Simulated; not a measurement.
# Does disorder add resistance in series? Cu(111) layers with 75 % Rh

Two lengths of the disordered region are known. What area resistance does the third give?

Set-up. Plane waves with PAW datasets at their recommended cutoffs (420 eV for most), Fermi-Dirac smearing; ballistic transmission by layer matching. The area resistance is RA = A (h/2e²)(1/T − 1/N), with T the zone-mean transmission per spin and N the lead's channels, both averaged over a few energies near the Fermi level; for magnets each spin is taken apart, with h/e², and the two conduct in parallel. Lateral cell 2x2, PBE, a fresh random draw for each length.

The runs, with one result withheld:

```tsv
length (Å)	channels N	RA (fΩ m²)
8.35	3.210	0.985
16.7	3.210	1.76
25.0	3.210	?
```

**Estimate by hand.**

Ohm's law makes RA linear in the length: the slope is (1.76 − 0.985)/(16.7 − 8.35) = 0.0934 fΩ m² per Å, or 93 µΩ cm. Then 1.76 + 0.0934 × 8.35. Predicted: 2.54 fΩ m².

Check against the run:

1.84 fΩ m², so the prediction is 39 % too high. The three lengths together give 51 µΩ cm. Single draws scatter; these runs don't part the causes of the miss, and leave the question open.

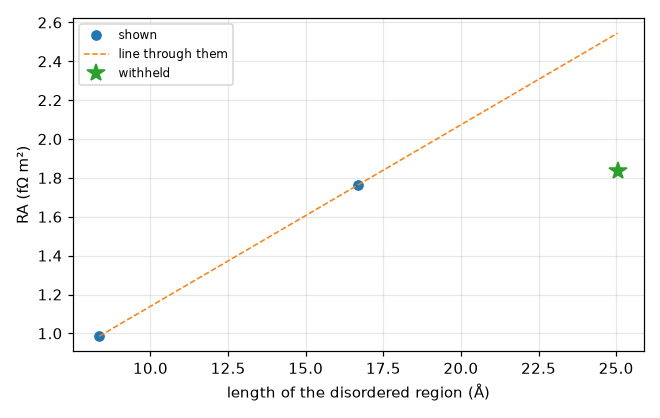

Area resistance against length.

**Limits.** The scatterers repeat sideways with the small cell. The slope is a raw one; a model of isotropic scattering puts it 1.02 times the bulk value over these lengths. Atoms sit unrelaxed on the host's lattice, and the pair may not mix at random in practice.

Wall times in the study that this comes from, which may hold more runs than are used here (SCF and transmission, PBE, k-mesh 5×5×1, cutoff 420 eV), all on 4 threads of Arm Neoverse V1, shared host:

| formula | atoms | wall time |
| --- | --- | --- |
| Cu7Rh3 | 40 | 8.3 min |
| Cu4Rh3 | 56 | 17 min |
| CuRh | 72 | 31 min |

[Logs are printed without paths, hosts, clocks, repeated set-up lines and the standing remarks that a program may print on its own settings, such as how far it seeks lower states.]
